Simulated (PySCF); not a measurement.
**C5H3OP: spin–spin coupling calculation**

C5H3OP, SMILES C#Cc1cpco1, computed with KT3/cc-pVDZ indirect spin-spin coupling, non-relativistic, IEF-PCM methanol (PySCF 2.14.0).

The geometry comes from this level: GFN2-xTB. It belongs to a series of runs on one base structure; here: solvent methanol; KT3/cc-pVDZ. Figures and captions count atoms from 1; the log counts them from 0 in places.

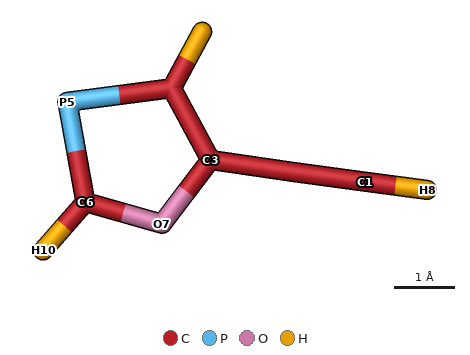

Fig. 1: The input geometry (stick view, seen on its broad side; atoms are numbered from 1 in the order of the input). Bond lengths as drawn: C–C 1.20 to 1.41 Å, C–H 1.05 to 1.08 Å, C–O 1.33 to 1.34 Å and C–P 1.71 to 1.76 Å.

### Input file
```
{"job": {"kind": "j", "xc": "KT3", "basis": "cc-pVDZ", "solvent": "methanol"}, "charge": 0, "multiplicity": 1}
C      1.930111    -1.850085     0.844076
C      1.084754    -1.035777     0.589685
C      0.103930    -0.070098     0.292155
C      0.259974     1.290499     0.315966
P     -1.236494     2.104101    -0.128436
C     -1.928604     0.547746    -0.303329
O     -1.124370    -0.486362    -0.054358
H      2.670321    -2.559092     1.066586
H      1.182212     1.777475     0.573178
H     -2.932951     0.286247    -0.589285
```

The first line tells a small driver script what to run in PySCF; the rest is the geometry in Å.

Hardware: 1 CPU thread, shared host.

Command:
```bash
OMP_NUM_THREADS=1 python <driver script> task.json out
```

### Output
```
coarse grid: 10000 points
cycle   1  E = -615.4792903143  dE =  1.250e+00  |g| = 5.492e-01  |ddm| = 7.882e+00
cycle   2  E = -615.3786431381  dE =  1.006e-01  |g| = 8.766e-01  |ddm| = 2.477e+00
cycle   3  E = -615.5432429208  dE = -1.646e-01  |g| = 1.874e-01  |ddm| = 1.346e+00
cycle   4  E = -615.5510824798  dE = -7.840e-03  |g| = 5.356e-02  |ddm| = 3.762e-01
cycle   5  E = -615.5516640972  dE = -5.816e-04  |g| = 2.695e-02  |ddm| = 1.212e-01
cycle   6  E = -615.5518762216  dE = -2.121e-04  |g| = 6.141e-03  |ddm| = 5.280e-02
cycle   7  E = -615.5518862593  dE = -1.004e-05  |g| = 2.091e-03  |ddm| = 1.504e-02
cycle   8  E = -615.5518872245  dE = -9.651e-07  |g| = 9.167e-04  |ddm| = 4.661e-03
final grid: 95296 points
cycle   9  E = -615.5889513930  dE = -7.401e-05  |g| = 1.139e-02  |ddm| = 2.035e-01
cycle  10  E = -615.5888353870  dE =  1.160e-04  |g| = 2.589e-02  |ddm| = 4.462e-02
cycle  11  E = -615.5889745866  dE = -1.392e-04  |g| = 2.658e-03  |ddm| = 3.329e-02
cycle  12  E = -615.5889766732  dE = -2.087e-06  |g| = 6.054e-04  |ddm| = 4.945e-03
cycle  13  E = -615.5889767479  dE = -7.462e-08  |g| = 2.475e-04  |ddm| = 1.243e-03
cycle  14  E = -615.5889767637  dE = -1.587e-08  |g| = 8.549e-05  |ddm| = 4.791e-04
cycle  15  E = -615.5889767657  dE = -1.970e-09  |g| = 2.324e-05  |ddm| = 1.657e-04
cycle  16  E = -615.5889767659  dE = -1.392e-10  |g| = 8.533e-06  |ddm| = 5.419e-05
```

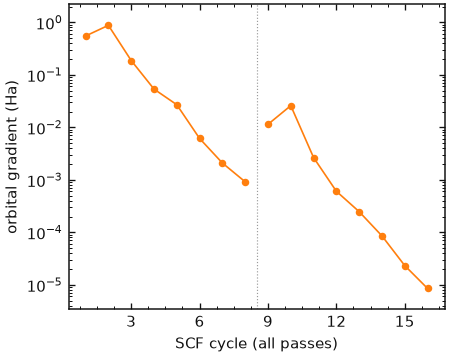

Fig. 2: Convergence of the self-consistent field: orbital gradient against the SCF cycle. The dotted line marks the change from a coarse to the final integration grid. The first 8 cycles use a coarse grid, the final grid takes over at cycle 9, and the field converges after 16 cycles in all.

```
converged SCF energy = -615.5889767659

Indirect spin-spin couplings (Hz)
  i      j    bonds     total        FC       PSO       DSO        SD
  0 C    1 C    1    108.099   104.613     3.366     0.120         -
  0 C    2 C    2     -1.907    -1.778    -0.023    -0.105         -
  0 C    3 C    3      4.014     4.230    -0.151    -0.065         -
  0 C    4 P    4     -1.283    -1.365     0.705    -0.111    -0.511
  0 C    5 C    4      1.152     0.903     0.335    -0.085         -
  0 C    6 O    3     -2.308    -2.766     0.424     0.033         -
  0 C    7 H    1    221.172   222.163    -1.477     0.486         -
  0 C    8 H    4     -1.220    -1.062    -0.018    -0.140         -
  0 C    9 H    5     -0.301    -0.312     0.307    -0.296         -
  1 C    2 C    1    114.814   116.865    -2.379     0.329         -
  1 C    3 C    2      0.926     0.839     0.080     0.007         -
  1 C    4 P    3      1.909     1.364     0.223    -0.106     0.429
  1 C    5 C    3      5.075     5.096     0.067    -0.088         -
  1 C    6 O    2     -9.670    -9.832     0.177    -0.015         -
  1 C    7 H    2     23.280    20.598     3.858    -1.176         -
  1 C    8 H    3      2.215     2.117     0.031     0.068         -
  1 C    9 H    4      0.953     1.064     0.249    -0.360         -
  2 C    3 C    1     66.169    72.081    -6.236     0.324         -
  2 C    4 P    2     -6.510    -4.575    -0.575     0.000    -1.361
  2 C    5 C    2      7.600     7.924    -0.329     0.005         -
  2 C    6 O    1      7.044     2.237     4.990    -0.183         -
  2 C    7 H    3      5.455     5.669     0.192    -0.406         -
  2 C    8 H    2      7.599     8.729    -0.927    -0.204         -
  2 C    9 H    3      8.456     8.787     0.291    -0.623         -
  3 C    4 P    1    -13.782     5.718   -21.335     0.230     1.604
  3 C    5 C    2     -0.609    -0.426    -0.220     0.037         -
  3 C    6 O    2     -1.202    -2.284     1.079     0.004         -
  3 C    7 H    4     -2.237    -2.019     0.043    -0.261         -
  3 C    8 H    1    170.822   170.093    -0.267     0.996         -
  3 C    9 H    3      3.309     3.738     0.139    -0.568         -
  4 P    5 C    1    -18.797     7.579   -34.135     0.244     7.515
  4 P    6 O    2     13.730     3.034    12.635     0.036    -1.975
  4 P    7 H    5      1.079     1.045     0.275    -0.382     0.141
  4 P    8 H    2     27.314    31.505    -3.974    -0.492     0.275
  4 P    9 H    2     27.554    33.381    -5.232    -0.590    -0.004
  5 C    6 O    1     18.299    11.445     7.012    -0.158         -
  5 C    7 H    5     -0.725    -0.670     0.229    -0.284         -
  5 C    8 H    3      5.597     6.041     0.101    -0.544         -
  5 C    9 H    1    176.808   176.318    -0.570     1.061         -
  6 O    7 H    4      1.237     0.996     0.099     0.141         -
  6 O    8 H    3     -1.812    -2.237     0.116     0.310         -
  6 O    9 H    2    -16.529   -17.632     0.979     0.124         -
  7 H    8 H    5      0.358     0.667     0.428    -0.736         -
```

### Results in brief

```json
{"quantity": "outcome", "value": "converged"}
{"quantity": "total energy", "value": "−615.588977 hartree"}
{"quantity": "HOMO", "value": "−5.67 eV"}
{"quantity": "LUMO", "value": "−1.92 eV"}
{"quantity": "dipole moment", "value": "0.91 D"}
{"quantity": "wall time", "value": "8.5 s"}
{"quantity": "peak memory", "value": "0.52 GiB"}
```

Settings chosen away from the usual ones: solvent methanol; KT3/cc-pVDZ.

Hardware used: one thread of Arm Neoverse V2. The machine was shared with other jobs.
